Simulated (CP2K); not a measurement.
# UBLYP-D3(BJ)/DZVP-MOLOPT-SR-GTH (core potential) run of BNH3 (SMILES B[NH])

Aim: the vertical ionisation energy of BNH3 at UBLYP-D3(BJ)/DZVP-MOLOPT-SR-GTH (core potential), from 2 runs. 

The calculation is run with CP2K 2026.2.

1 further run of the same task is left out (set aside as unsound or not needed).

### Step 1. The system as given

The species is BNH3 (5 atoms), meant as a doublet with charge 0. As SMILES, `B[NH]`. The shape is that of a PBE0-D4/def2-TZVP optimisation.

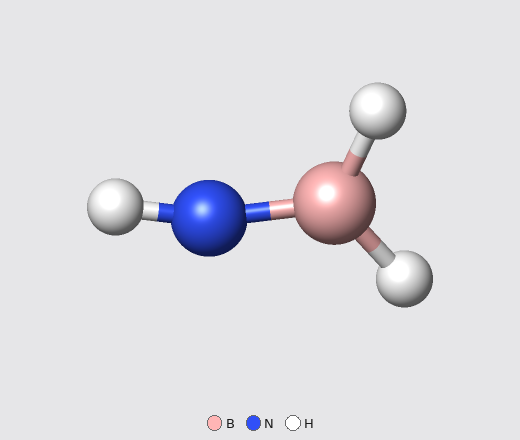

Viewed from a chosen angle; boron pink, nitrogen blue, hydrogen white.

### Step 2. A single-point energy at UBLYP-D3(BJ)/DZVP-MOLOPT-SR-GTH (core potential)

The input, molecule.xyz:

```xyz
5

B     -0.310800    -0.370100    -0.091600
N      0.531200     0.655200    -0.019800
H     -0.414800    -1.107400     0.862500
H     -0.964100    -0.573100    -1.081900
H      1.208400     1.321700     0.289300
```

The input, calc.inp:

```
&GLOBAL
  PROJECT_NAME calc
  RUN_TYPE ENERGY
  PRINT_LEVEL MEDIUM
&END
&FORCE_EVAL
  METHOD QS
  &DFT
    BASIS_SET_FILE_NAME BASIS_MOLOPT
    POTENTIAL_FILE_NAME GTH_POTENTIALS
    CHARGE 0
    MULTIPLICITY 2
    SPIN_POLARIZED T
    ! Quickstep
    &QS
      METHOD GPW
      EPS_DEFAULT 1.0E-10
    &END
    &MGRID
      CUTOFF 400
      REL_CUTOFF 50
      NGRIDS 4
    &END
    ! no periodic images
    &POISSON
      PERIODIC NONE
      POISSON_SOLVER MULTIPOLE
    &END
    ! self-consistent field
    &SCF
      SCF_GUESS ATOMIC
      EPS_SCF 1.0E-05
      MAX_SCF 40
      &OT ON
        MINIMIZER DIIS
        PRECONDITIONER FULL_ALL
      &END
      &OUTER_SCF
        EPS_SCF 1.0E-05
        MAX_SCF 2
      &END
    &END
    &XC
      &XC_FUNCTIONAL BLYP
      &END
      &VDW_POTENTIAL
        POTENTIAL_TYPE PAIR_POTENTIAL
        &PAIR_POTENTIAL
          TYPE DFTD3(BJ)
          PARAMETER_FILE_NAME dftd3.dat
          REFERENCE_FUNCTIONAL BLYP
          R_CUTOFF 15
        &END
      &END
    &END
    &PRINT
      &MOMENTS
        PERIODIC F
        REFERENCE COM
        MAX_MOMENT 1
      &END
      &MO_CUBES
        NLUMO 2
        NHOMO -1
        WRITE_CUBE F
      &END
      &HIRSHFELD OFF
      &END
    &END
  &END
  &SUBSYS
    &CELL
      ABC [angstrom] 9.2 9.4 8.9
      PERIODIC NONE
    &END
    &TOPOLOGY
      COORD_FILE_NAME molecule.xyz
      COORD_FILE_FORMAT XYZ
      &CENTER_COORDINATES
      &END
    &END
    &KIND B
      BASIS_SET DZVP-MOLOPT-SR-GTH-q3
      POTENTIAL GTH-BLYP-q3
    &END
    &KIND N
      BASIS_SET DZVP-MOLOPT-SR-GTH-q5
      POTENTIAL GTH-BLYP-q5
    &END
    &KIND H
      BASIS_SET DZVP-MOLOPT-SR-GTH-q1
      POTENTIAL GTH-BLYP-q1
    &END
  &END
&END
```

Started as:

```console
$ OMP_NUM_THREADS=1 cp2k.psmp calc.inp > calc.out
```

The program printed:

```text
CP2K| version string:                                       CP2K version 2026.2
[...]
 GLOBAL| Method name                                                        CP2K
[...]
 GLOBAL| Run type                                                         ENERGY
[...]
 DFT| Spin unrestricted (spin-polarized) Kohn-Sham calculation               UKS
 DFT| Multiplicity                                                             2
[...]
 DFT| Charge                                                                   0
[...]
 FUNCTIONAL| BECKE88:
 FUNCTIONAL| LYP:
[...]
 QS| Method:                                                                 GPW
[...]
 QS| Density cutoff [a.u.]:                                                200.0
[...]
 QS| Relative density cutoff [a.u.]:                                        25.0
[...]
                             - Atoms:                                          5
[...]
                             - Spherical basis functions:                     41
[...]
 Number of electrons:                                                          6
[...]
     1 OT DIIS     0.15E+00    3.7     0.13413187       -13.3795991610 -1.34E+01
[...]
    24 OT DIIS     0.15E+00    3.6     0.00000547       -14.4622926089 -1.36E-08
  *** SCF run converged in    24 steps ***
[...]
  Overlap energy of the core charge distribution:               0.00000818608452
  Self energy of the core charge distribution:                -35.14967345766999
  Core Hamiltonian energy:                                     10.83965334421948
  Hartree energy:                                              14.43570085904807
  Exchange-correlation energy:                                 -4.58447014143339
  Dispersion energy:                                           -0.00351139910406
  Total energy:                                               -14.46229260885537
[...]
                     Mulliken Population Analysis
 #  Atom  Element  Kind  Atomic population (alpha,beta) Net charge  Spin moment
       1     B        1         1.581025     1.652749    -0.233774    -0.071724
       2     N        2         2.942375     2.078396    -0.020770     0.863979
       3     H        3         0.520327     0.404319     0.075354     0.116008
       4     H        3         0.509264     0.417923     0.072813     0.091341
       5     H        3         0.447009     0.446613     0.106378     0.000396
 # Total charge and spin        6.000000     5.000000     0.000000     1.000000
[...]
  Dipole moment [Debye]
    X=  0.8039539E+00 Y=  0.7679983E+00 Z=  0.4045256E+00  Total=      1.1831333
[...]
 HOMO - LUMO gap [eV] :    2.847878
 ENERGY| Total FORCE_EVAL ( QS ) energy [hartree]            -14.462292608855366
[...]
```

Run time: 98 s. Hardware: 1 thread of AMD EPYC (Zen 3), shared host; peak memory 0.92 GiB.

### Step 3. The singlet cation, same level

The input, gas.inp:

```
&GLOBAL
 PROJECT gas
 RUN_TYPE ENERGY
 PRINT_LEVEL MEDIUM
&END GLOBAL

&FORCE_EVAL
 METHOD QUICKSTEP
 &DFT
  BASIS_SET_FILE_NAME BASIS_MOLOPT
  POTENTIAL_FILE_NAME GTH_POTENTIALS
  CHARGE 1
  # Quickstep
  &QS
   METHOD GPW
   EPS_DEFAULT 1.0E-10
  &END QS
  # real-space grids
  &MGRID
   CUTOFF 400
   REL_CUTOFF 50
   NGRIDS 4
  &END MGRID
  # isolated system
  &POISSON
   PERIODIC NONE
   POISSON_SOLVER MULTIPOLE
  &END POISSON
  &SCF
   SCF_GUESS ATOMIC
   EPS_SCF 1.0E-06
   MAX_SCF 100
   ADDED_MOS 5
   &DIAGONALIZATION
    ALGORITHM STANDARD
   &END DIAGONALIZATION
   &MIXING
    METHOD BROYDEN_MIXING
    ALPHA 0.3
    NBUFFER 8
   &END MIXING
  &END SCF
  &XC
   &XC_FUNCTIONAL BLYP
   &END XC_FUNCTIONAL
   &VDW_POTENTIAL
    POTENTIAL_TYPE PAIR_POTENTIAL
    &PAIR_POTENTIAL
     TYPE DFTD3(BJ)
     PARAMETER_FILE_NAME dftd3.dat
     REFERENCE_FUNCTIONAL BLYP
     R_CUTOFF 15
    &END PAIR_POTENTIAL
   &END VDW_POTENTIAL
  &END XC
  &PRINT
   &MOMENTS
    PERIODIC F
    REFERENCE COM
    MAX_MOMENT 1
   &END MOMENTS
   &MO ON
    ENERGIES T
    OCCUPATION_NUMBERS T
    NDIGITS 6
    &EACH
     QS_SCF 0
    &END EACH
    ADD_LAST NUMERIC
   &END MO
   &HIRSHFELD OFF
   &END HIRSHFELD
  &END PRINT
 &END DFT
 # structure
 &SUBSYS
  # vacuum box
  &CELL
   ABC 9.2 9.4 8.9
   PERIODIC NONE
  &END CELL
  &COORD
   UNIT bohr
   B     -0.5873269    -0.6993876    -0.1730989
   N      1.0038225     1.2381486    -0.0374166
   H     -0.7838584    -2.0926827     1.6298888
   H     -1.8218850    -1.0830020    -2.0444947
   H      2.2835450     2.4976510     0.5466978
  &END COORD
  &TOPOLOGY
   &CENTER_COORDINATES
   &END CENTER_COORDINATES
  &END TOPOLOGY
  &KIND B
   BASIS_SET DZVP-MOLOPT-SR-GTH-q3
   POTENTIAL GTH-BLYP-q3
  &END KIND
  &KIND N
   BASIS_SET DZVP-MOLOPT-SR-GTH-q5
   POTENTIAL GTH-BLYP-q5
  &END KIND
  &KIND H
   BASIS_SET DZVP-MOLOPT-SR-GTH-q1
   POTENTIAL GTH-BLYP-q1
  &END KIND
 &END SUBSYS
&END FORCE_EVAL
```

Started as:

```console
$ OMP_NUM_THREADS=1 cp2k.psmp -i gas.inp -o gas.out
```

The program printed:

```text
CP2K| version string:                                       CP2K version 2026.2
[...]
 GLOBAL| Method name                                                        CP2K
[...]
 GLOBAL| Run type                                                         ENERGY
[...]
 DFT| Spin restricted Kohn-Sham (RKS) calculation                            RKS
 DFT| Multiplicity                                                             1
[...]
 DFT| Charge                                                                   1
[...]
 FUNCTIONAL| BECKE88:
 FUNCTIONAL| LYP:
[...]
 QS| Method:                                                                 GPW
[...]
 QS| Density cutoff [a.u.]:                                                200.0
[...]
 QS| Relative density cutoff [a.u.]:                                        25.0
[...]
                             - Atoms:                                          5
[...]
                             - Spherical basis functions:                     41
[...]
 Number of electrons:                                                         10
[...]
     1 NoMix/Diag. 0.30E+00    2.0     0.96070907       -13.2826913508 -1.33E+01
[...]
    19 Broy./Diag. 0.30E+00    2.1     0.00000060       -14.0890136026  6.07E-06
  *** SCF run converged in    19 steps ***
[...]
  Overlap energy of the core charge distribution:               0.00000818608457
  Self energy of the core charge distribution:                -35.14967345766999
  Core Hamiltonian energy:                                     10.35178881004258
  Hartree energy:                                              14.92879739940226
  Exchange-correlation energy:                                 -4.21642314138086
  Dispersion energy:                                           -0.00351139911441
  Total energy:                                               -14.08901360263585
[...]
                     Mulliken Population Analysis
 #  Atom  Element  Kind  Atomic population                           Net charge
       1     B        1          2.787112                              0.212888
       2     N        2          4.723028                              0.276972
       3     H        3          0.834461                              0.165539
       4     H        3          0.848190                              0.151810
       5     H        3          0.807210                              0.192790
 # Total charge                             10.000000                  1.000000
[...]
  Dipole moment [Debye]
    X= -0.1385983E+00 Y= -0.4143110E+00 Z=  0.3786154E+00  Total=      0.5781114
 ENERGY| Total FORCE_EVAL ( QS ) energy [hartree]            -14.089013602635847
[...]
```

It took 45 s on 1 thread of AMD EPYC (Zen 3), shared host; peak memory 1.2 GiB.

### Step 4. Summary of results

At UBLYP-D3(BJ)/DZVP-MOLOPT-SR-GTH (core potential):

```
                                          quantity         value
                        doublet BNH3: total energy  -14.46229 Eh
                       doublet BNH3: dipole moment        1.18 D
  doublet BNH3: HOMO energy (highest over α and β)      -6.19 eV
   doublet BNH3: LUMO energy (lowest over α and β)      -4.08 eV
                   doublet BNH3: dispersion energy  -9.22 kJ/mol
                                doublet BNH3: ⟨S²⟩         0.756
                      singlet cation: total energy  -14.08901 Eh
                       singlet cation: HOMO energy     -15.74 eV
                       singlet cation: LUMO energy     -14.02 eV
                     singlet cation: HOMO–LUMO gap       1.72 eV
                 singlet cation: dispersion energy  -9.22 kJ/mol
vertical ionisation energy (to the singlet cation)     10.157 eV
```

In words: The vertical ionisation energy comes to 10.16 eV (980 kJ/mol). Only the singlet of the ionised species was computed; a triplet could lie lower.
